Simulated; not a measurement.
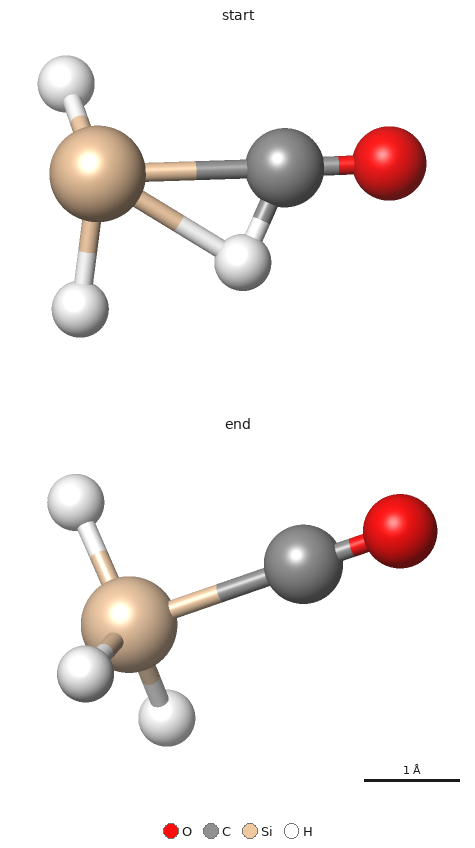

The structure of CH$_{3}$OSi (charge +1) before (top) and after (bottom) a relaxation, at one scale.

The picture is a ball-and-stick view, seen at a tilt.

The run was meant to prepare an end point of a later path (hydrogen shift) calculation, from a guessed geometry; whether the relaxed structure still is that end point isn't judged here.

Method: RKS B3LYP/def2-SVP.

Input
```yaml
crystal:
  periodic: [false, false, false]
  atoms:
    - { symbol: O, position_ang: [1.00644, -1.87197, 0.97947] }
    - { symbol: C, position_ang: [0.52654, -0.99021, 0.51333] }
    - { symbol: Si, position_ang: [-0.32064, 0.59701, -0.31209] }
    - { symbol: H, position_ang: [-1.44413, -0.0812, -0.94976] }
    - { symbol: H, position_ang: [0.80393, 1.0041, -1.14797] }
    - { symbol: H, position_ang: [-0.4479, -1.16215, 0.05616] }
total_charge: 1
basis:
  gaussian: { orbitals: def2-SVP }
hamiltonian:
  xc: b3lyp
relax:
  f_tol: 0.02
  max_steps: 50
```

Launched with:
```bash
dft run input.yaml --threads 1 --pin off --max-ram 2048MiB --backend cpu --events-out ev --progress --plain --runs-dir out
```

Question: Describe what moved and what it gained.

Answer: Over 17 geometry steps the energy falls by 399.8 kJ/mol. The largest force component goes from 5.5 to 0.015 eV/Å. H6 moves most after the best rigid fit: 1.65 Å. By element the largest moves are H 1.65 Å, Si 0.77 Å, O 0.75 Å, C 0.31 Å. Among the contacts that change: C2–H6 1.090 → 2.675 Å, Si3–H6 1.802 → 1.478 Å, C2–Si3 1.979 → 2.016 Å, Si3–H4 1.459 → 1.478 Å. Bonds break: C2–H6 (1.09 → 2.68 Å). Among the angles between lasting bonds that change: C2–Si3–H6 33.1° → 98.8°, H4–Si3–H6 65.2° → 117.7°.

Time and hardware: the B3LYP/def2-SVP relaxation behind this (6 atoms in its input) took 17 s on one thread of Intel Xeon 6975P-C (Granite Rapids), with a peak memory of 0.14 GiB. The host was shared, and the program was a development build.
